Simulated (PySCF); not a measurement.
C₅H₁₁NSi

The calculation's input:

```
{"job": {"kind": "nmr", "xc": "PBE0", "basis": "pcSseg-1"}, "charge": 0, "multiplicity": 1}
C      2.837220    -0.487575     0.247065
C      1.715619    -0.523986    -0.451942
C      0.389059    -0.088136     0.042456
C     -0.736189    -1.059342    -0.326638
C     -2.061790    -0.311654    -0.228289
N     -1.834436     0.988350    -0.829263
Si    -0.223663     1.563472    -0.714880
H      3.783641    -0.787633    -0.170166
H      2.853977    -0.150150     1.270965
H      1.734502    -0.866891    -1.479503
H      0.430853     0.018395     1.130011
H     -0.735663    -1.942312     0.315459
H     -0.595481    -1.385105    -1.359258
H     -2.854770    -0.841058    -0.767310
H     -2.371077    -0.220454     0.823032
H     -2.656154     1.559002    -0.931700
H      0.303319     1.856751    -2.048399
H      0.012272     2.684644     0.201945
```

Run with:

```sh
OMP_NUM_THREADS=1 python probes_run.py task.json out
```

Geometry: GFN2-xTB.

All numbers below come from PBE0/pcSseg-1, SCF density, gas phase, non-relativistic (PySCF).

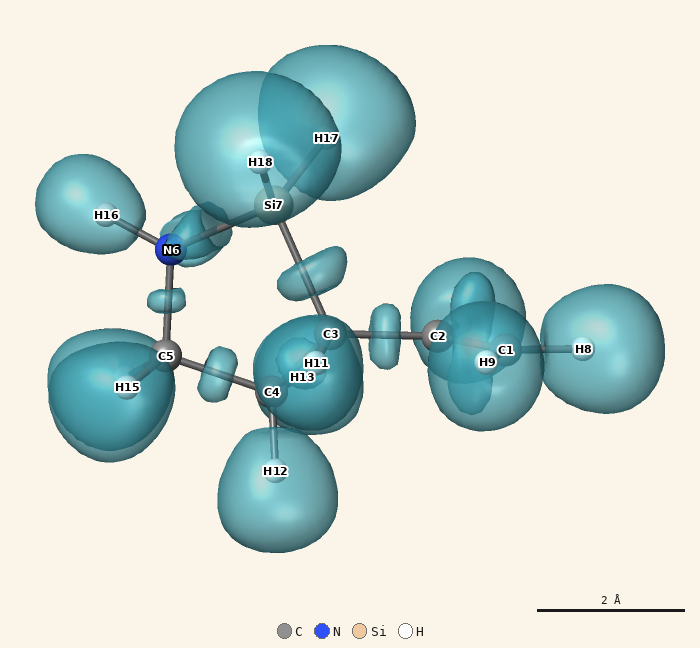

Figure 1. Isosurface of the electron localisation function at 0.85 (cyan), seen at a tilt. Only the valence region is drawn (cores and ρ < 0.01 e/Å³ removed).

Question: Where are the electrons localised?

Answer: At this value the surface marks out four regions between bonded C–C atoms (shared pairs), one region between bonded C–N atoms (shared pairs), one region between bonded C–Si atoms (shared pairs), eleven regions around hydrogen nuclei and one region on N in which the atom's valence shell and bonds are merged. Profiles from the grid: C–C (1.32 Å): the ELF peaks at about 0.95 between the atoms; a multiple bond. C–N (1.45 Å): the ELF peaks at about 0.90 between the atoms (localised, covalent bonding).

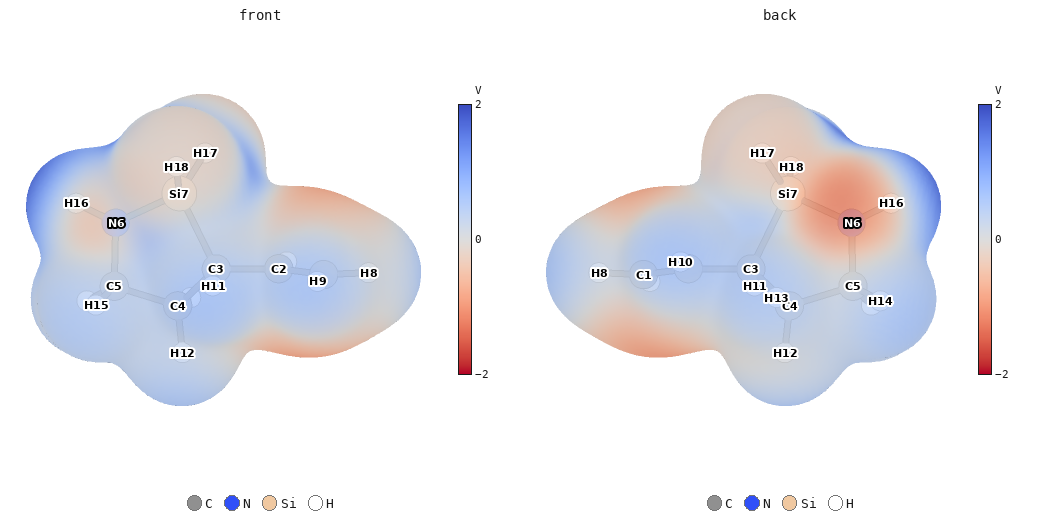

Figure 2. The molecular electrostatic potential painted on the density surface at 0.002 e/bohr³, seen from the front and from behind; red is negative and blue positive.

Question: Where is the surface potential most negative and most positive?

Answer: The most negative region (about −1.1 V) lies over N6, the most positive (about +1.5 V) over H16. N6 is a likely acceptor of a hydrogen bond.

Question: What dipole moment does the calculation give?

Answer: Its dipole moment is 1.30 D.

The PBE0/pcSseg-1 NMR shielding run behind this (18 atoms in its input) took 88 s of wall time on one thread of Intel Xeon at 2.5 GHz, with a peak memory of 0.83 GiB. The host was shared with other jobs, which can slow a run.
